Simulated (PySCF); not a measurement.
**CsCl (SMILES [Cl][Cs]): PBE/def2-TZVPP (core potential)**

What is the vertical ionisation energy of CsCl at PBE/def2-TZVPP (core potential)? Input form: a Python script.

The results are computed with PySCF 2.14.0.

7 further runs of the same task are left out: 1 that didn't finish, 6 set aside as unsound or not needed.

## 1. The molecule

CsCl: 2 atoms, total charge 0, spin state singlet. SMILES: `[Cl][Cs]`. The bond length is the measured one.

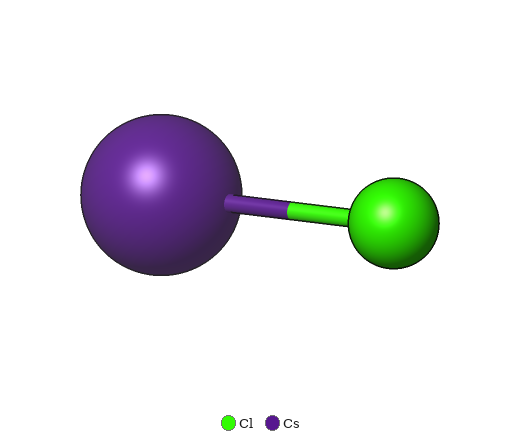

Viewed from a chosen angle; chlorine green, caesium purple.

## 2. A single-point energy at PBE/def2-TZVPP (core potential)

Input file geometry.xyz:

```xyz
2

Cl     0.000000     0.000000     0.000000
Cs     0.000000     0.000000     2.906272
```

Input file calc.py:

```python
# CsCl
from pyscf import gto, dft

mol = gto.Mole()
mol.atom = 'geometry.xyz'
mol.charge = 0
mol.max_memory = 1860
mol.basis = 'def2-tzvpp'
mol.ecp = {'Cs': 'def2-svp'}
mol.verbose = 3
mol.build()

mf = dft.RKS(mol)
mf.xc = 'pbe'
mf.conv_tol = 1e-10
mf.grids.level = 5
mf.kernel()
if not mf.converged:
    mf = mf.newton().run(mf.mo_coeff, mf.mo_occ)

e_final = mf.e_tot
print('E(%s) = %.9f' % ('PBE', e_final))
```

Command:

```console
$ OMP_NUM_THREADS=1 python calc.py
```

Output:

```text
converged SCF energy = -480.267507749177
E(PBE) = -480.267507749
```

Run time: 4.8 s. Hardware: 1 thread of Arm Neoverse V2, shared host; peak memory 0.36 GiB.

## 3. The doublet cation, same level

Edit geometry.xyz of step 2 so:

```diff
@@ -1,3 +1,3 @@
 2
-
+ClCs
 Cl     0.000000     0.000000     0.000000
```

Input file job.py:

```python
from pyscf import gto, dft

mol = gto.Mole()
mol.atom = 'geometry.xyz'
mol.max_memory = 1860
mol.charge = 1
mol.ecp = {'Cs': 'def2-svp'}
mol.basis = 'def2-tzvpp'
mol.verbose = 4
mol.spin = 1
mol.build()

mf = dft.UKS(mol, xc='pbe')
mf.grids.level = 5
mf.conv_tol = 1e-10
mf.kernel()
if not mf.converged:
    mf = mf.newton().run(mf.mo_coeff, mf.mo_occ)

e_tot = mf.e_tot
print('Final energy', e_tot)
```

Command:

```console
$ OMP_NUM_THREADS=1 python job.py
```

Output:

```text
PySCF version 2.14.0

[INPUT] num. atoms = 2
[INPUT] num. electrons = 25
[INPUT] charge = 1
[INPUT] spin (= nelec alpha-beta = 2S) = 1
[INPUT] symmetry False subgroup None
[INPUT] Mole.unit = angstrom
[INPUT] Symbol           X                Y                Z      unit          X                Y                Z       unit  Magmom
[INPUT]  1 Cl     0.000000000000   0.000000000000   0.000000000000 AA    0.000000000000   0.000000000000   0.000000000000 Bohr   0.0
[INPUT]  2 Cs     0.000000000000   0.000000000000   2.906272000000 AA    0.000000000000   0.000000000000   5.492058123492 Bohr   0.0

nuclear repulsion = 27.8584087348879
number of shells = 26
number of NR pGTOs = 110
number of NR cGTOs = 78
basis = def2-tzvpp
ecp = {'Cs': 'def2-svp'}

[... 36 lines left out ...]
WARN: beta  nocc = 12  HOMO -0.451650237205349 >= LUMO -0.45165023720531
[... 46 lines left out ...]
converged SCF energy = -479.949654352128  <S^2> = 0.75299513  2S+1 = 2.0029929
Final energy -479.94965435212754
```

Wall time 8.1 s (1 thread of Arm Neoverse V2, shared host); peak memory 0.37 GiB.

## 4. Summary of results

At PBE/def2-TZVPP (core potential):

| quantity | value |
| --- | --- |
| singlet CsCl: total energy | -480.26751 Eh |
| singlet CsCl: dipole moment | 9.73 D |
| singlet CsCl: HOMO energy | -4.77 eV |
| singlet CsCl: LUMO energy | -1.56 eV |
| singlet CsCl: HOMO–LUMO gap | 3.20 eV |
| doublet cation: total energy | -479.94965 Eh |
| doublet cation: HOMO energy (highest over α and β) | -12.96 eV |
| doublet cation: LUMO energy (lowest over α and β) | -12.64 eV |
| doublet cation: ⟨S²⟩ | 0.753 |
| vertical ionisation energy (to the doublet cation) | 8.649 eV |

**Reading.** The vertical ionisation energy comes to 8.65 eV (199 kcal/mol). The negative HOMO energy of the first species, 4.77 eV, lies 3.88 eV below that difference.
